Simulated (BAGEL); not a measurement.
# NSF3 (thiazyl trifluoride) at HF/def2-SVPD (density fitting with qzvpp-jkfit)

Aim: the vertical singlet–triplet gap of NSF3 (thiazyl trifluoride) at HF/def2-SVPD (density fitting with qzvpp-jkfit), from 2 runs. 

The calculation is run with BAGEL 1.2.2.

5 further runs of the same task are left out: 3 that didn't finish, 2 set aside as unsound or not needed.

## 1. The system as given

NSF3 has 5 atoms, charge 0, and is taken as a singlet. As SMILES, `N#S(F)(F)F`. Geometry: relaxed at GFN2-xTB.

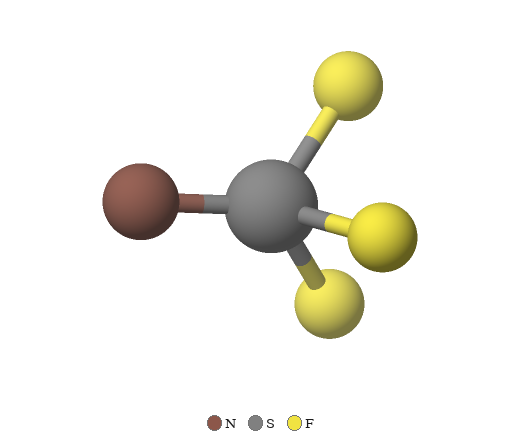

The structure, seen from a chosen angle (nitrogen brown, sulfur grey, fluorine yellow).

## 2. A single-point energy at HF/def2-SVPD (density fitting with qzvpp-jkfit)

input.json reads:

```json
{ "bagel" : [

{
  "title" : "molecule",
  "basis" : "def2-svpd.json",
  "df_basis" : "qzvpp-jkfit",
  "angstrom" : "true",
  "geometry" : [
    { "atom" : "N", "xyz" : [   -0.358080,   -0.004690,    1.626160 ] },
    { "atom" : "S", "xyz" : [   -0.053300,   -0.000320,    0.245520 ] },
    { "atom" : "F", "xyz" : [    1.060160,   -0.972240,   -0.423820 ] },
    { "atom" : "F", "xyz" : [   -1.148560,   -0.328830,   -0.906480 ] },
    { "atom" : "F", "xyz" : [    0.499780,    1.306070,   -0.541380 ] }
  ]
},
{
  "title" : "hf"
},
{
  "title" : "print",
  "file" : "orbitals.molden",
  "orbitals" : "true"
}

]}
```

The basis set def2-SVPD is read from a file made from the Basis Set Exchange's data (not shown).

Command:

```sh
$ BAGEL_NUM_THREADS=1 BAGEL input.json > input.out
```

What it wrote:

```text
* using 1 threads per process

  ===============================================================
  ===============================================================

  *** Geometry ***

  { "atom" : "N", "xyz" : [     -0.676673,     -0.008863,      3.072997 ] },
  { "atom" : "S", "xyz" : [     -0.100722,     -0.000605,      0.463966 ] },
  { "atom" : "F", "xyz" : [      2.003412,     -1.837267,     -0.800904 ] },
  { "atom" : "F", "xyz" : [     -2.170464,     -0.621399,     -1.712999 ] },
  { "atom" : "F", "xyz" : [      0.944447,      2.468115,     -1.023060 ] },

  Number of auxiliary basis functions:      436

  Since a DF basis is specified, we compute 2- and 3-index integrals:
    o Being stored without compression. Storage requirement is 0.047 GB

  Number of basis functions:      116
  Number of electrons      :       50

    * METHOD: MOLECULE                             0.17

  *** RHF ***

  === Nuclear Repulsion ===
   274.9294779459

      * DIIS with orbital gradients will be used.

  === RHF iteration (def2-svpd.json) ===
      0       -749.23968865          0.02439709           0.07
      1       -749.47254496          0.01927094           0.06
      2       -749.68872848          0.00143104           0.06
      3       -749.69194022          0.00049329           0.06
      4       -749.69228733          0.00021293           0.06
      5       -749.69236410          0.00013985           0.06
      6       -749.69239053          0.00003773           0.06
      7       -749.69239373          0.00000692           0.06
      8       -749.69239383          0.00000216           0.06
      9       -749.69239383          0.00000096           0.06
     10       -749.69239383          0.00000025           0.06
     11       -749.69239383          0.00000004           0.06
     12       -749.69239383          0.00000002           0.06
     13       -749.69239383          0.00000001           0.06
    * SCF iteration converged.

    * Permanent dipole moment:
           (   -0.117860,    -0.002838,     0.523087) a.u.

    * METHOD: HF                                   1.02

    * METHOD: PRINT                                0.02

  ===============================================================
```

Run time: 1.4 s. Hardware: 1 thread of AMD EPYC 9R45 (Zen 5), shared host; peak memory 0.14 GiB.

## 3. The triplet

input.json reads:

```json
{ "bagel": [

{
  "title": "molecule",
  "basis": "def2-svpd.json",
  "df_basis": "qzvpp-jkfit",
  "angstrom": "true",
  "geometry": [
    { "atom": "N", "xyz": [   -0.358080,   -0.004690,    1.626160 ] },
    { "atom": "S", "xyz": [   -0.053300,   -0.000320,    0.245520 ] },
    { "atom": "F", "xyz": [    1.060160,   -0.972240,   -0.423820 ] },
    { "atom": "F", "xyz": [   -1.148560,   -0.328830,   -0.906480 ] },
    { "atom": "F", "xyz": [    0.499780,    1.306070,   -0.541380 ] }
  ]
},
{ "title": "uhf", "nopen": 2 },
{ "title": "print", "file": "orbitals.molden", "orbitals": "true" }

]}
```

The basis set def2-SVPD is read from a file made from the Basis Set Exchange's data (not shown).

Command:

```sh
$ BAGEL_NUM_THREADS=1 BAGEL input.json > input.out
```

What it wrote:

```text
* using 1 threads per process

  ===============================================================
  ===============================================================

  *** Geometry ***

  { "atom" : "N", "xyz" : [     -0.676673,     -0.008863,      3.072997 ] },
  { "atom" : "S", "xyz" : [     -0.100722,     -0.000605,      0.463966 ] },
  { "atom" : "F", "xyz" : [      2.003412,     -1.837267,     -0.800904 ] },
  { "atom" : "F", "xyz" : [     -2.170464,     -0.621399,     -1.712999 ] },
  { "atom" : "F", "xyz" : [      0.944447,      2.468115,     -1.023060 ] },

  Number of auxiliary basis functions:      436

  Since a DF basis is specified, we compute 2- and 3-index integrals:
    o Being stored without compression. Storage requirement is 0.047 GB

  Number of basis functions:      116
  Number of electrons      :       50

    * METHOD: MOLECULE                             0.17

  *** Open-shell HF ***

  === Nuclear Repulsion ===
   274.9294779459

      * DIIS with orbital gradients will be used.

  === UHF iteration (def2-svpd.json) ===
      0       -748.99382414          0.04873101           0.14
      1       -749.19793401          0.04423003           0.14
      2       -749.35206601          0.02944945           0.14
      3       -749.51807698          0.00187331           0.14
      4       -749.52012075          0.00084261           0.13
      5       -749.52077108          0.00040482           0.17
      6       -749.52109304          0.00016824           0.16
      7       -749.52119475          0.00008215           0.14
      8       -749.52123097          0.00005495           0.14
      9       -749.52124284          0.00004928           0.15
     10       -749.52125324          0.00004639           0.16
     11       -749.52126879          0.00004310           0.16
     12       -749.52129307          0.00003816           0.15
     13       -749.52131123          0.00003383           0.14
     14       -749.52133189          0.00002829           0.14
     15       -749.52134647          0.00002555           0.13
     16       -749.52135620          0.00002005           0.13
     17       -749.52136139          0.00001844           0.13
     18       -749.52136640          0.00001397           0.13
     19       -749.52136828          0.00001270           0.13
     20       -749.52136908          0.00001183           0.14
     21       -749.52137044          0.00001105           0.13
     22       -749.52137104          0.00001030           0.14
     23       -749.52137171          0.00000996           0.14
     24       -749.52137230          0.00000969           0.16
     25       -749.52137308          0.00000950           0.16
     26       -749.52137334          0.00000943           0.16
     27       -749.52137398          0.00000935           0.13
     28       -749.52137440          0.00000930           0.13
     29       -749.52137482          0.00000927           0.13
     30       -749.52137612          0.00000913           0.14
     31       -749.52137835          0.00000891           0.14
     32       -749.52138114          0.00000853           0.14
     33       -749.52138492          0.00000812           0.14
     34       -749.52138766          0.00000762           0.13
     35       -749.52139128          0.00000677           0.13
     36       -749.52139615          0.00000793           0.13
     37       -749.52139686          0.00000566           0.13
     38       -749.52139922          0.00000445           0.14
     39       -749.52140065          0.00000391           0.14
     40       -749.52140112          0.00000305           0.14
     41       -749.52140144          0.00000273           0.14
     42       -749.52140149          0.00000345           0.14
     43       -749.52140156          0.00000223           0.14
     44       -749.52140167          0.00000173           0.14
     45       -749.52140174          0.00000142           0.14
     46       -749.52140178          0.00000132           0.14
     47       -749.52140180          0.00000113           0.14
     48       -749.52140181          0.00000102           0.13
     49       -749.52140181          0.00000100           0.14
     50       -749.52140181          0.00000094           0.14
     51       -749.52140181          0.00000089           0.14
     52       -749.52140181          0.00000082           0.14
     53       -749.52140181          0.00000079           0.14
     54       -749.52140181          0.00000076           0.14
     55       -749.52140181          0.00000072           0.14
     56       -749.52140182          0.00000071           0.13
     57       -749.52140182          0.00000069           0.13
     58       -749.52140183          0.00000067           0.13
     59       -749.52140184          0.00000066           0.14
     60       -749.52140184          0.00000064           0.13
     61       -749.52140185          0.00000063           0.15
     62       -749.52140186          0.00000060           0.14
     63       -749.52140187          0.00000057           0.14
     64       -749.52140188          0.00000054           0.14
     65       -749.52140189          0.00000049           0.14
     66       -749.52140191          0.00000043           0.14
     67       -749.52140192          0.00000037           0.14
     68       -749.52140194          0.00000027           0.13
     69       -749.52140194          0.00000020           0.13
     70       -749.52140194          0.00000016           0.13
     71       -749.52140195          0.00000013           0.13
     72       -749.52140195          0.00000011           0.13
     73       -749.52140195          0.00000009           0.13
     74       -749.52140195          0.00000008           0.13
     75       -749.52140195          0.00000007           0.13
     76       -749.52140195          0.00000006           0.14
     77       -749.52140195          0.00000006           0.13
     78       -749.52140195          0.00000004           0.13
     79       -749.52140195          0.00000003           0.13
     80       -749.52140195          0.00000002           0.13
     81       -749.52140195          0.00000002           0.13
     82       -749.52140195          0.00000001           0.13
    * SCF iteration converged.

    * S^2 (UHF) is 2.0417

    * Permanent dipole moment:
           (    0.054091,    -0.008555,    -0.464647) a.u.

    * METHOD: UHF                                 11.66

    * METHOD: PRINT                                0.02

  ===============================================================
```

Run time: 12 s. Hardware: 1 thread of AMD EPYC 9R45 (Zen 5), shared host; peak memory 0.14 GiB.

## 4. Results

At HF/def2-SVPD (density fitting with qzvpp-jkfit):

```
                                        quantity          value
                           singlet: total energy  -749.69239 Eh
                          singlet: dipole moment         1.36 D
                            singlet: HOMO energy      -13.74 eV
                            singlet: LUMO energy        1.17 eV
                          singlet: HOMO–LUMO gap       14.92 eV
                           triplet: total energy  -749.52140 Eh
                          triplet: dipole moment         1.19 D
                                   triplet: ⟨S²⟩          2.042
vertical energy of the triplet above the singlet       4.653 eV
```

At this shape the triplet lies 4.65 eV (449 kJ/mol) above the singlet.
